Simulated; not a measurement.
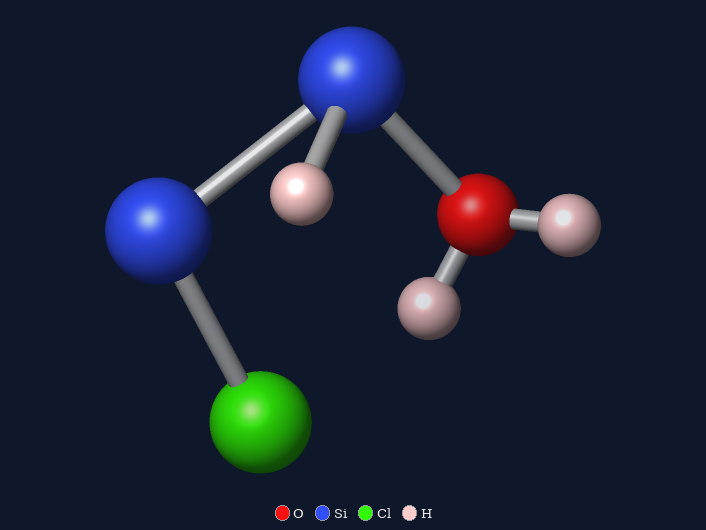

Computed geometry: PBE0-D4/def2-TZVP optimisation. No frequency run is at hand to confirm it as a minimum. Method: RKS PBE0-D4/def2-TZVPP.

Predict the main results.

The species is ClH3OSi2.
- HOMO energy (Kohn–Sham orbital): −5.54 eV
- LUMO energy (Kohn–Sham orbital): −1.64 eV
- HOMO–LUMO gap: 3.90 eV
- dispersion correction: −18.3 kJ/mol

The PBE0-D4/def2-TZVPP run behind this (7 atoms in its input) took 4.2 s (wall time) on 2 threads of Arm Neoverse V1. The host was shared with other jobs. The program was a development build.
